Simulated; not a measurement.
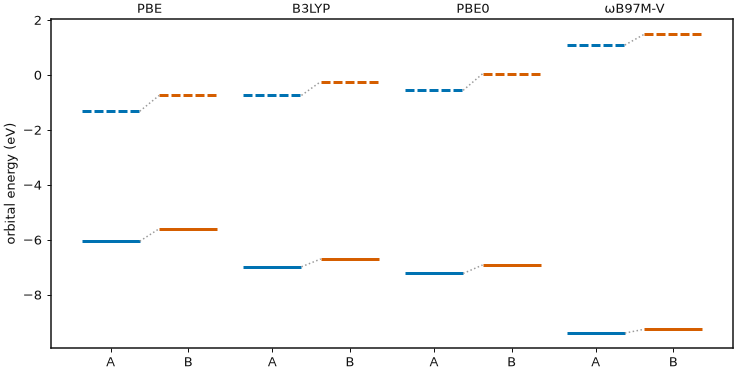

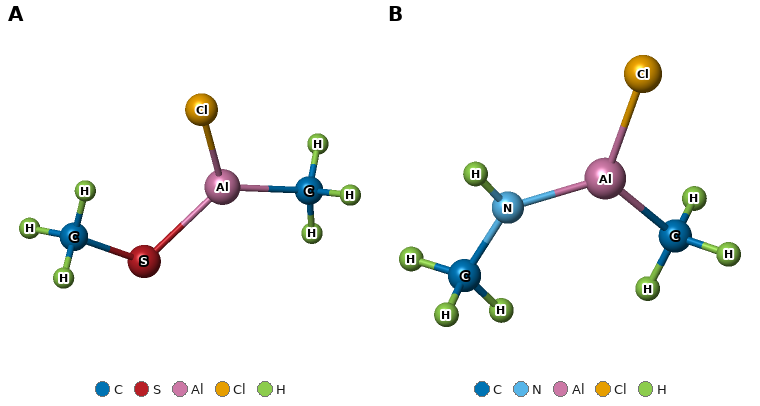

One change: A, C₂H₆AlClS (SMILES C[S][Al]([CH3])[Cl]), becomes B, C₂H₇AlClN (SMILES C[NH][Al]([CH3])[Cl]). CH₃S (bound through S) on Al is replaced by CH₄N (bound through N). HOMO (solid) and LUMO (dashed) computed in def2-TZVPP at PBE0-D4/def2-TZVP geometries, both minima by their frequencies, gas phase. Empty levels above zero depend strongly on the basis.

What does the change do to HOMO and LUMO?

Answer. PBE: the HOMO rises by 0.45 eV, the LUMO rises by 0.57 eV, and the separation goes from 4.73 to 4.85 eV. B3LYP: the HOMO rises by 0.29 eV, the LUMO rises by 0.50 eV, and the separation goes from 6.24 to 6.46 eV. PBE0: the HOMO rises by 0.31 eV, the LUMO rises by 0.60 eV, and the separation goes from 6.67 to 6.96 eV. ωB97M-V: the HOMO rises by 0.14 eV, the LUMO rises by 0.39 eV, and the separation goes from 10.48 to 10.74 eV.

Do the functionals agree on the effect?

Answer. They agree on the direction for both levels; the HOMO shift lies between 0.14 and 0.45 eV and the LUMO shift between 0.39 and 0.60 eV, while the separations themselves differ by up to 5.9 eV between functionals.

Note: one conformer of each flexible molecule.
